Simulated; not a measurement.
# CH$_{4}$ClGaO: what the fields show

```json
{"atom": "Ga", "x (Å)": "-0.4487", "y (Å)": "-0.4299", "z (Å)": "1.0515"}
{"atom": "Cl", "x (Å)": "0.9363", "y (Å)": "-2.0986", "z (Å)": "0.9460"}
{"atom": "O", "x (Å)": "0.6461", "y (Å)": "0.1203", "z (Å)": "-1.5203"}
{"atom": "C", "x (Å)": "-0.1416", "y (Å)": "0.7259", "z (Å)": "-0.5223"}
{"atom": "H", "x (Å)": "1.1776", "y (Å)": "-0.5798", "z (Å)": "-1.1266"}
{"atom": "H", "x (Å)": "-1.3731", "y (Å)": "-0.4033", "z (Å)": "2.3030"}
{"atom": "H", "x (Å)": "-1.1075", "y (Å)": "0.9992", "z (Å)": "-0.9607"}
{"atom": "H", "x (Å)": "0.3107", "y (Å)": "1.6664", "z (Å)": "-0.1705"}
```

The product side of a reaction path; geometry: PBE0-D4/def2-TZVP.

Method: RKS PBE0-D4/def2-TZVPP.

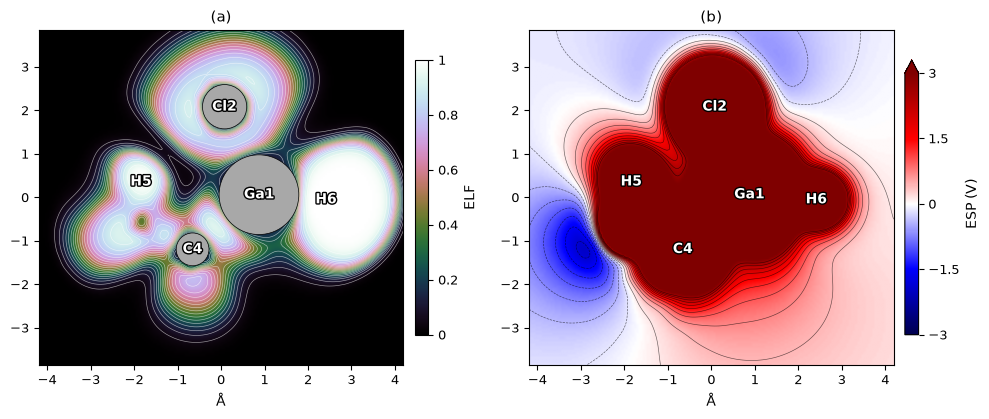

Figure 1. (a) ELF; (b) electrostatic potential on the plane of atoms Cl2, Ga1 and C4. Grey discs cover the atomic cores in the ELF map.

Q: Describe what can be read from this map.

A:
- The plane passes through Ga, Cl, C and H nuclei.
- C–Ga (1.98 Å): the ELF peaks at about 0.95 in the valence shell of C, 0.7 Å from its nucleus, and is about 0.60 at the midpoint.
- Ga–Cl (2.17 Å): the ELF peaks at about 0.85 in the valence shell of Cl, 0.8 Å from its nucleus, and is about 0.60 at the midpoint.
- Ga–H (1.56 Å): the ELF climbs to about 1 towards the hydrogen.
- The ELF also peaks beside O3 and Cl2, away from the bonds: lone-pair regions.
- In this plane, outside the dense part of the molecule, the potential is most negative (−1.9 V) near O3, which lies off the plane.

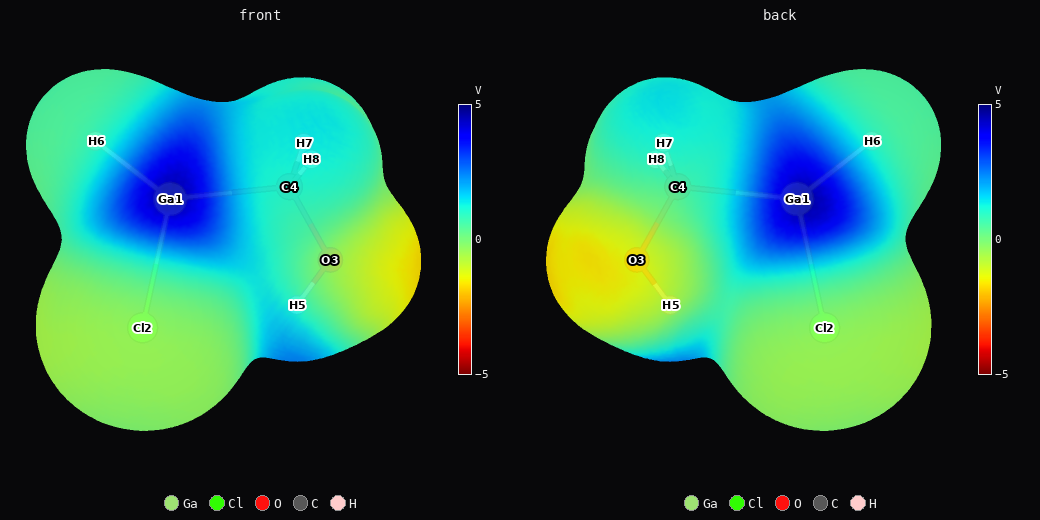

Figure 2. The molecular electrostatic potential painted on the density surface at 0.004 e/bohr³, seen from the front and from behind; red is negative and blue positive.

Q: Describe the electrostatic potential map.

A: The most negative region (about −1.7 V, or −39 kcal/mol for a unit charge) lies over O3, the most positive (about +4.4 V, or +101 kcal/mol for a unit charge) over Ga1. O3 is a likely acceptor of a hydrogen bond.

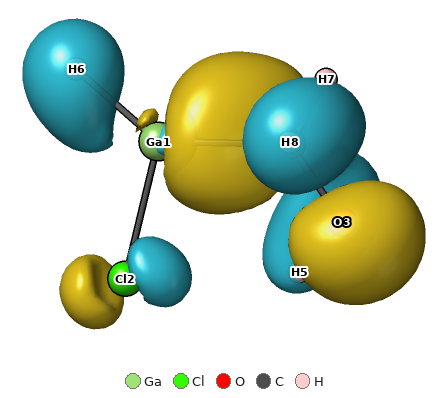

Figure 3. One frontier orbital at ±0.1 Å⁻³ᐟ² (yellow and cyan are the two phases), seen at a tilt.

Q: Which orbital is it: HOMO or LUMO?

A: The HOMO, at −7.69 eV. It lies mainly on O3 (about 40 %), C4 (about 20 %), Ga1 (about 15 %) and H8 (about 10 %).

Time and hardware: a run of the PBE0-D4/def2-TZVPP calculation behind this (8 atoms in its input) took 2.7 s (wall time) on 4 threads of Arm Neoverse V1. Command: `dft run in.yaml --threads 4 --pin off --events-out ev --progress --plain --max-ram 9574MiB`. The host was shared, and the program was a development build.
